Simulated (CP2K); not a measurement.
# GaBr (SMILES [Ga][Br]) at PM3

What is the vertical singlet–triplet gap of GaBr at PM3? 

Program for the calculation: CP2K 2026.2.

6 further runs of the same task are left out: 3 that didn't finish, 3 set aside as unsound or not needed.

### Step 1. Starting point

GaBr has 2 atoms, charge 0, and is taken as a singlet. As SMILES, `[Ga][Br]`. Geometry: relaxed at PBE0-D4/def2-TZVP.

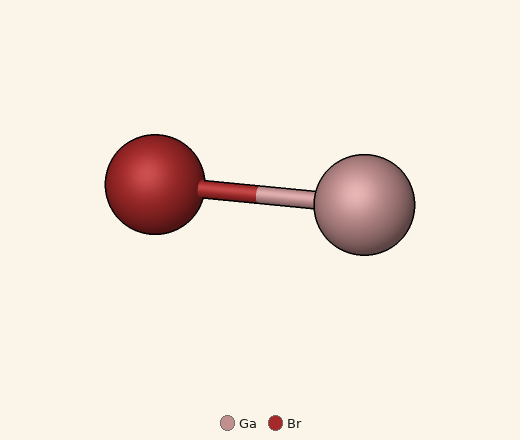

Viewed from a chosen angle; gallium pink, bromine red.

### Step 2. The energy at PM3

Input file run.inp:

```
&GLOBAL
   PROJECT run
   RUN_TYPE ENERGY
   PRINT_LEVEL MEDIUM
&END GLOBAL

&FORCE_EVAL
   METHOD QS
   &DFT
      # Quickstep
      &QS
         METHOD PM3
         EPS_DEFAULT 1.0E-10
         &SE
            &COULOMB
               CUTOFF [angstrom] 50
               RC_RANGE [angstrom] 0
            &END COULOMB
            &EXCHANGE
               CUTOFF [angstrom] 50
               RC_RANGE [angstrom] 0
            &END EXCHANGE
         &END SE
      &END QS
      &POISSON
         PERIODIC NONE
         POISSON_SOLVER ANALYTIC
      &END POISSON
      # self-consistent field
      &SCF
         SCF_GUESS ATOMIC
         EPS_SCF 1.0E-07
         MAX_SCF 50
         &OT
            MINIMIZER DIIS
            PRECONDITIONER FULL_ALL
         &END OT
         &OUTER_SCF
            EPS_SCF 1.0E-07
            MAX_SCF 10
         &END OUTER_SCF
      &END SCF
      # extra output
      &PRINT
         &MOMENTS
            PERIODIC F
            REFERENCE COM
            MAX_MOMENT 1
         &END MOMENTS
         &MO_CUBES
            NLUMO 3
            NHOMO -1
            WRITE_CUBE F
         &END MO_CUBES
         &HIRSHFELD OFF
         &END HIRSHFELD
      &END PRINT
   &END DFT
   # atoms, cell and kinds
   &SUBSYS
      # box in angstrom
      &CELL
         ABC 10 10 12.4
         PERIODIC NONE
      &END CELL
      &COORD
         Ga     0.000000     0.000000     0.013830
         Br     0.000000     0.000000     2.388120
      &END COORD
      &TOPOLOGY
         &CENTER_COORDINATES
         &END CENTER_COORDINATES
      &END TOPOLOGY
   &END SUBSYS
&END FORCE_EVAL
```

Started as:

```bash
$ OMP_NUM_THREADS=1 cp2k.psmp -i run.inp > run.out 2>&1
```

The log of the run:

```text
CP2K| version string:                                       CP2K version 2026.2
[...]
 GLOBAL| Method name                                                        CP2K
[...]
 GLOBAL| Run type                                                         ENERGY
[...]
                             - Atoms:                                          2
[...]
                             - Spherical basis functions:                      8
[...]
 Number of electrons:                                                         10
[...]
     1 OT DIIS     0.15E+00    0.0     0.15364620       -14.7929521268 -1.48E+01
[...]
    26 OT DIIS     0.15E+00    0.0     0.00000006       -15.2594135311 -1.67E-13
  *** SCF run converged in    26 steps ***
  Core-core repulsion energy [eV]:                            112.09473498936113
  Core Hamiltonian energy [eV]:                              -715.66033059869187
  Two-electron integral energy [eV]:                          376.67167317549263
  Electronic energy [eV]:                                    -527.32449401094561
  Total energy [eV]:                                         -415.22975902158441
  Atomic reference energy [eV]:                               413.86349024804952
  Heat of formation [kcal/mol]:                               -31.50690889961732
[...]
 SE_DIPOLE| Moment [Debye]         -0.00000038       0.00000005       6.96545577
 SE_DIPOLE| Derivative [a.u.]       0.00000000       0.00000000       0.00000000
 *** WARNING in qs_scf_post_se.F:140 :: Printing of MO cube files not ***
 *** implemented for Semi-Empirical method.                           ***
 ENERGY| Total FORCE_EVAL ( QS ) energy [hartree]            -15.259413531132823
[...]
```

Wall time 0.34 s (1 thread of Arm Neoverse V2, shared host).

### Step 3. The triplet

Input file run.inp:

```
&GLOBAL
  PROJECT run
  RUN_TYPE ENERGY
  PRINT_LEVEL MEDIUM
&END

&FORCE_EVAL
  METHOD QS
  &DFT
    CHARGE 0
    MULTIPLICITY 3
    LSD T
    &QS
      METHOD PM3
      EPS_DEFAULT 1.0E-10
      &SE
        &COULOMB
          CUTOFF [angstrom] 50
          RC_RANGE [angstrom] 0
        &END
        &EXCHANGE
          CUTOFF [angstrom] 50
          RC_RANGE [angstrom] 0
        &END
      &END
    &END
    ! no periodic images
    &POISSON
      PERIODIC NONE
      POISSON_SOLVER ANALYTIC
    &END
    &SCF
      SCF_GUESS ATOMIC
      EPS_SCF 1.0E-07
      MAX_SCF 50
      &OT ON
        MINIMIZER DIIS
        PRECONDITIONER FULL_ALL
      &END
      &OUTER_SCF
        EPS_SCF 1.0E-07
        MAX_SCF 10
      &END
    &END
    &PRINT
      &MOMENTS
        PERIODIC F
        REFERENCE COM
        MAX_MOMENT 1
      &END
      &MO_CUBES
        NLUMO 3
        NHOMO -1
        WRITE_CUBE F
      &END
      &HIRSHFELD OFF
      &END
    &END
  &END
  ! structure
  &SUBSYS
    &CELL
      ABC [angstrom] 10 10 12.4
      PERIODIC NONE
    &END
    &COORD
      Ga     0.000000     0.000000     0.013830
      Br     0.000000     0.000000     2.388120
    &END
    &TOPOLOGY
      &CENTER_COORDINATES
      &END
    &END
  &END
&END
```

Started as:

```bash
$ OMP_NUM_THREADS=1 cp2k.psmp run.inp > run.out
```

The log of the run:

```text
CP2K| version string:                                       CP2K version 2026.2
[...]
 GLOBAL| Method name                                                        CP2K
[...]
 GLOBAL| Run type                                                         ENERGY
[...]
                             - Atoms:                                          2
[...]
                             - Spherical basis functions:                      8
[...]
 Number of electrons:                                                          6
[...]
     1 OT DIIS     0.15E+00    0.0     0.06808359       -14.8519705691 -1.49E+01
[...]
    23 OT DIIS     0.15E+00    0.0     0.00000007       -15.1348074967 -4.91E-12
  *** SCF run converged in    23 steps ***
  Core-core repulsion energy [eV]:                            112.09473498936113
  Core Hamiltonian energy [eV]:                              -690.97513153717955
  Two-electron integral energy [eV]:                          334.08268032193075
  Electronic energy [eV]:                                    -523.93379137621423
  Total energy [eV]:                                         -411.83905638685303
  Atomic reference energy [eV]:                               413.86349024804952
  Heat of formation [kcal/mol]:                                46.68455758744724
[...]
 SE_DIPOLE| Moment [Debye]         -0.00000120       0.00000013       2.25551398
 SE_DIPOLE| Derivative [a.u.]       0.00000000       0.00000000       0.00000000
 *** WARNING in qs_scf_post_se.F:140 :: Printing of MO cube files not ***
 *** implemented for Semi-Empirical method.                           ***
 ENERGY| Total FORCE_EVAL ( QS ) energy [hartree]            -15.134807496665582
[...]
```

Run time: 0.97 s. Hardware: 1 thread of Arm Neoverse V2, shared host.

### Step 4. What came out

Level: PM3.

```
                                        quantity           value
                           singlet: total energy    -15.25941 Eh
                          singlet: dipole moment          6.97 D
                      singlet: heat of formation  -31.5 kcal/mol
                           triplet: total energy    -15.13481 Eh
                          triplet: dipole moment          2.26 D
                      triplet: heat of formation   46.7 kcal/mol
vertical energy of the triplet above the singlet        3.391 eV
```

At this shape the triplet lies 3.39 eV (78 kcal/mol) above the singlet.
